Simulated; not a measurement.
# B₂H₅ (doublet): inputs that go wrong at distance B1–H4 along a hydrogen transfer = 1.591 Å

1 input is run for B₂H₅ (doublet) as typed; the log has to tell whether the result can be used and what must change.

Computed with an electronic-structure code, Gaussian basis. Level: the settings change from run to run.

**1. The geometry**

The geometry derives from fragments relaxed apart (PBE0/def2-TZVP) and kept rigid, so it is no stationary point. A hydrogen atom is moved between rigid fragments.

7 atoms, charge 0, spin multiplicity 2.

Atoms are counted from 1 here; the program's logs count them from 0.

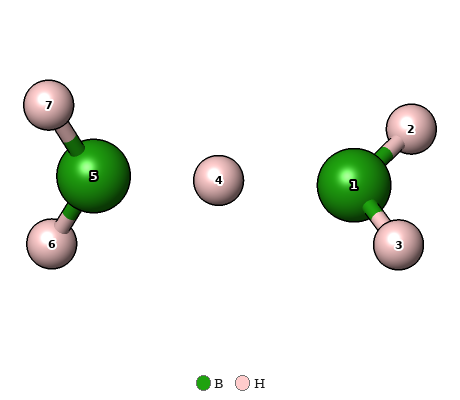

The structure; boron green, hydrogen pink; atoms are numbered from 1 in the order of the file.

**2. Try 1**

Contents of in.yaml:

```yaml
crystal:
  periodic: [false, false, false]
  atoms:
    - {symbol: B, position_ang: [-1.525197, 0.000000, 0.000000]}
    - {symbol: H, position_ang: [-2.121930, 1.033571, 0.000000]}
    - {symbol: H, position_ang: [-2.121930, -1.033571, 0.000000]}
    - {symbol: H, position_ang: [0.065803, 0.000000, 0.000000]}
    - {symbol: B, position_ang: [1.533803, 0.000000, 0.000000]}
    - {symbol: H, position_ang: [2.042876, 0.000000, 1.077008]}
    - {symbol: H, position_ang: [2.042876, 0.000000, -1.077008]}
basis:
  gaussian: {orbitals: STO-3G, fitting: {mean_field: def2-universal-jkfit}}
magnetization: {spin_polarized: false, initial_magnetization: 1}
correlation: {method: sc_nevpt2, electrons: outside_noble_gas}
scf: {omitted_lower_state_checks: [cluster_reference]}
```

Run with:

```sh
$ dft run in.yaml --threads 1 --pin off --events-out ev --progress --plain --max-ram 2393MiB
```

Output:

```text
Error: this correlation method needs an active space: name one as the reference
```

Run time: 0.03 s. Hardware: 1 thread of Arm Neoverse V2, shared host.

**Diagnosis.** The run was refused. This method needs an active space and has none. Cure: add an active_space block.

**3. How the runs ended**

| try | level | ended | cause | time |
| --- | --- | --- | --- | --- |
| 1 | 'sc_nevpt2'/STO-3G | refused | this method needs an active space and has none | 0.03 s |

1 refused.
